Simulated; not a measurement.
System: a slab cut from LuSe (slab content Lu₄Se₄), space group Fm-3m (No. 225) (cell built by us, not taken from a database).

Structure:
```yaml
crystal:
  lattice:
    - [0.00000, 2.81940, 2.81940]
    - [2.81940, 0.00000, 2.81940]
    - [2.81940, 2.81940, 0.00000]
  atoms:
    - { symbol: Lu, position: [0.50000, 0.50000, 0.50000] }
    - { symbol: Se, position: [0.00000, 0.00000, 0.00000] }
```

Calculation: spacing and rumpling of the atomic planes of a slab cut from the relaxed bulk cell along the Miller plane (conventional indices), bottom to top, after all atoms relax, plane waves with PAW datasets, Γ-centred k mesh. Level: PBE, no spin polarisation.

| setting | value |
| --- | --- |
| space group in which the indices count | 225 |
| Miller index h | 1 |
| Miller index k | 0 |
| Miller index l | 0 |
| top plane | LuSe |
| bottom plane | LuSe |
| planes | 4 |
| surface cell | (1, 1) |
| slab thickness as cut | 8.46 Å |
| vacuum | 15 Å |
| surface area | 15.9 Å² |
| surface a | 3.987 Å |
| surface b | 3.987 Å |
| surface angle | 90 ° |
| slab atoms | 8 |
| wave cutoff | 420 eV |
| k mesh | 9×9×1 |
| occupations | Gaussian |
| smearing width | 0.1 eV |
| boundary | dipole corrected |

Describe the result: the spacing change of each pair of planes. The cases: 1–2; 2–3; 3–4.

1–2 gives 0.006 Å, 3–4 0.006 Å and 2–3 0.178 Å.

```
pair of planes  spacing change (Å)  spacing to next (Å)
           1–2               0.006                2.825
           2–3               0.178                2.997
           3–4               0.006                2.825
```

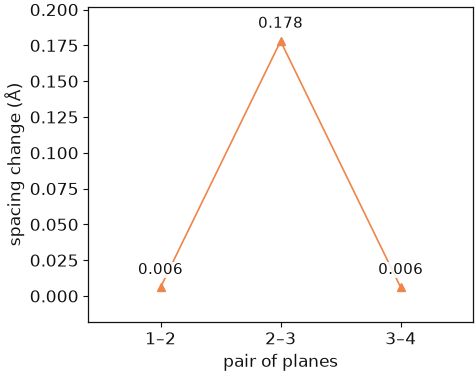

Caveats: electrons spill into the vacuum; k mesh lowers the symmetry in the bulk run; no spin polarisation, a magnetic state may lie lower; no spin-orbit coupling, which matters for these elements; the slab's middle relaxes too; xc potential rough in thin density.

Wall-clock times: PBE cell relaxation (2 atoms), 25 s; PBE single point (2 runs, 2 to 8 atoms), 9.9 to 45 s each; PBE relaxation (8 atoms), 6.7 min. They ran on 2 threads of Arm Neoverse V1. Launch command: `dft run input.yaml --threads 2 --pin off --max-ram 5632MiB --backend cpu --events-out ev --progress --plain --runs-dir out`. This isn't a like-for-like benchmark. The hosts were shared, and the program was a development build.
